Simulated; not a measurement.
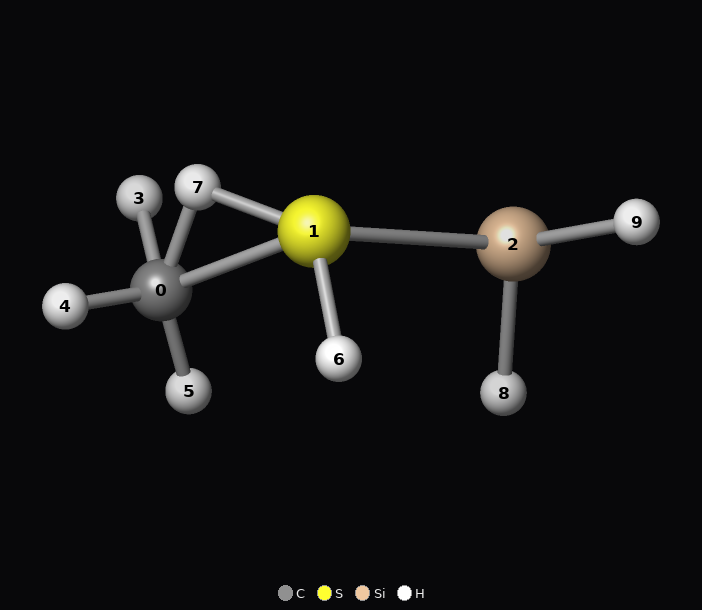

Starting geometry of the run. Atoms are numbered from 0, in the order of the input.

Input file:

```yaml
crystal:
  periodic: [false, false, false]
  atoms:
    - {symbol: C, position_ang: [-1.148658, 0.846715, -0.641315]}
    - {symbol: S, position_ang: [0.413906, 0.016450, -1.023954]}
    - {symbol: Si, position_ang: [0.907996, -1.097002, 0.878511]}
    - {symbol: H, position_ang: [-1.913114, 0.069894, -0.639164]}
    - {symbol: H, position_ang: [-1.343511, 1.548528, -1.451052]}
    - {symbol: H, position_ang: [-1.100117, 1.351685, 0.320651]}
    - {symbol: H, position_ang: [1.268217, 1.047362, -0.852250]}
    - {symbol: H, position_ang: [-0.864114, 0.016187, -1.235333]}
    - {symbol: H, position_ang: [0.759980, -0.090017, 1.946246]}
    - {symbol: H, position_ang: [2.283967, -1.548868, 0.605618]}
basis:
  gaussian: {orbitals: def2-SVP}
total_charge: 1
hamiltonian: {xc: pbe, dispersion: d4}
relax: {f_tol: 0.03, max_steps: 250}
```

Command:

```sh
dft run in.yaml --threads 2 --pin off --events-out ev --progress --plain --max-ram 4352MiB
```

Result (its end):

```
mean field -19839.20020637 eV, -729.0771600914 hartree, gradient 1.3e-5 eV, S^2 0.000000; 1 other end points of the search recorded, 0 dependent functions left out
the calculation of the forces begins
reference -19839.20023874 eV, -729.0771612807 hartree; 21, 21 occupied and 64, 64 virtual orbitals, 965 factors
Total energy: -19839.36960888 eV, -729.0833855186 hartree
Atom 0 at    -1.393465     0.420625    -0.597004 Å, force     0.005221    -0.011796     0.007642 eV/Å
Atom 1 at     2.167400     0.579029    -0.936746 Å, force    -0.014206     0.015700     0.020650 eV/Å
Atom 2 at     0.824691    -0.399791     0.313474 Å, force     0.009180    -0.029030    -0.020846 eV/Å
Atom 3 at    -2.472633     0.350391    -0.342501 Å, force    -0.001767     0.003402     0.005380 eV/Å
Atom 4 at    -1.229832     0.594877    -1.675117 Å, force     0.005663    -0.006250     0.008463 eV/Å
Atom 5 at    -0.978753     1.245576     0.014762 Å, force     0.001135     0.000690    -0.006423 eV/Å
Atom 6 at     2.135348     1.744842    -0.219764 Å, force     0.010850     0.009185    -0.010236 eV/Å
Atom 7 at    -1.061120    -0.632536    -0.352382 Å, force    -0.000048     0.011114    -0.012104 eV/Å
Atom 8 at     0.535719     0.115483     1.679318 Å, force    -0.003351     0.007464     0.000405 eV/Å
Atom 9 at     0.737196    -1.857562     0.023918 Å, force    -0.012679    -0.000477     0.007068 eV/Å
Dipole moment:    -0.489378    -0.003491     0.348712 e Å
```

The run behind this (10 atoms in its input) needed 94 s of wall time on 2 threads of Arm Neoverse N1. The host was shared, and the program was a development build.
